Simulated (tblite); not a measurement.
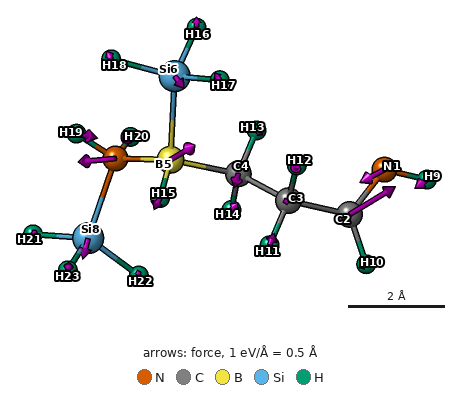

Starting geometry of C$_{3}$H$_{15}$BN$_{2}$Si$_{2}$ with the computed forces as purple arrows. The picture is a ball-and-stick view, seen at a tilt.

The calculation used GFN2-xTB geometry optimisation, gas phase (tblite). 

Is this structure relaxed? If not, where do the atoms go?

Answer. It isn't relaxed: the largest force vector, on a C atom, is 2.42 eV/Å. The final displacements have little in common with the starting forces (cosine between the two patterns 0.16). An H atom moves most after the best rigid fit: 0.69 Å. Largest moves by element: H 0.69 Å, N 0.46 Å, C 0.30 Å, B 0.23 Å, Si 0.20 Å. Near-neighbour distances that change, for instance: B–N 1.552 → 1.692 Å, C–N 1.284 → 1.255 Å, H–N 1.044 → 1.016 Å, H–Si 1.464 → 1.491 Å. Bond angles that change, for instance: B–Si–H 109.3° → 119.4°, Si–B–H 106.0° → 115.1°, H–Si–H 109.8° → 101.0°. Among other motions, groups turn about C–C by about 55°, B–C by about 25°. After 107 geometry steps the energy has fallen by 55.1 kJ/mol. The run took 2.3 s on 1 thread of Intel(R) Xeon(R) Processor @ 2.50GHz (shared host).
